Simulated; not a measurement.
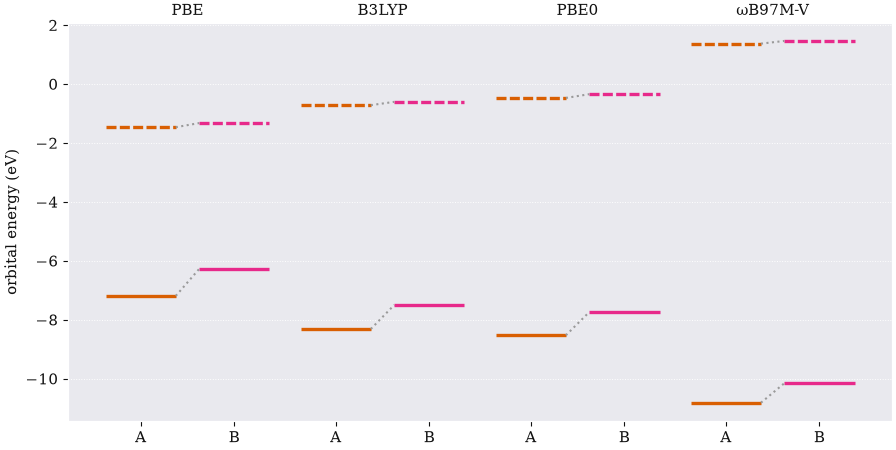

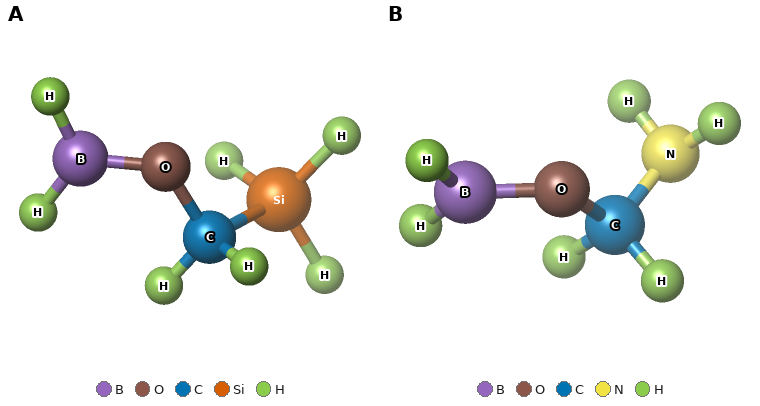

One change: A, CH₇BOSi (SMILES BOC[SiH3]), becomes B, CH₆BNO (SMILES BOCN). SiH₃ on C is replaced by NH₂. HOMO (solid) and LUMO (dashed) computed in def2-TZVPP at PBE0-D4/def2-TZVP geometries, both minima by their frequencies, gas phase. Empty levels above zero depend strongly on the basis.

> What does the change do to HOMO and LUMO?

PBE: the HOMO rises by 0.92 eV, the LUMO rises by 0.14 eV, and the separation goes from 5.73 to 4.95 eV. B3LYP: the HOMO rises by 0.82 eV, the LUMO rises by 0.11 eV, and the separation goes from 7.60 to 6.89 eV. PBE0: the HOMO rises by 0.79 eV, the LUMO rises by 0.13 eV, and the separation goes from 8.06 to 7.40 eV. ωB97M-V: the HOMO rises by 0.66 eV, the LUMO rises by 0.09 eV, and the separation goes from 12.19 to 11.62 eV.

> Do the functionals agree on the effect?

They agree on the direction for both levels; the HOMO shift lies between 0.66 and 0.92 eV and the LUMO shift between 0.09 and 0.14 eV, while the separations themselves differ by up to 6.7 eV between functionals.

Caveats: one conformer of each flexible molecule.
